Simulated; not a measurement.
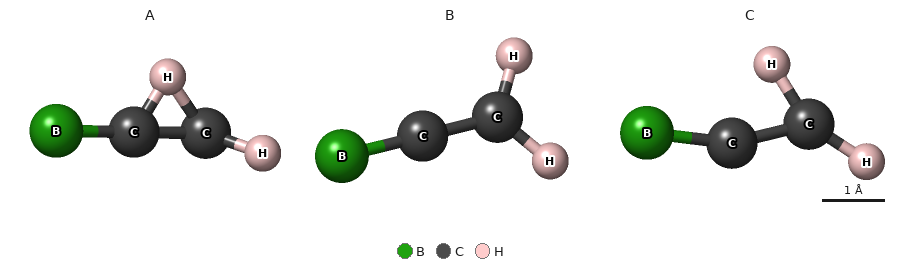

3 geometries from one relaxation of C$_{2}$H$_{2}$B (charge −1), in shuffled order. Style: ball-and-stick. Shown at a tilt.

The calculation used RKS PBE-D4/def2-SVPD. Set-up: force threshold 0.03 eV/Å; at most 250 steps.

Put them in the order of the run, from the start to the converged end.

A, C, B. They are steps 0, 5, 11, at +3.559 eV, +1.748 eV relative to the last. The atom that moves furthest after the best rigid fit is an H atom (0.99 Å). By element the largest moves are H 0.99 Å, C 0.48 Å, B 0.48 Å. Near-neighbour distances that change, for instance: C–H 1.060 → 2.167 Å, C–H 1.212 → 1.119 Å, C–H 1.100 → 1.119 Å, C–C 1.318 → 1.335 Å. Bonds break: C–H (1.06 → 2.17 Å). Among the angles between lasting bonds that change: C–C–H 49.3° → 123.8°, H–C–H 118.4° → 112.4°. The energy falls by 3.559 eV in 11 geometry steps. Largest force component: 5.5 eV/Å at the start, 0.0036 eV/Å at the end. Cost: 9.5 s on 2 threads of Arm Neoverse V1 (shared host).
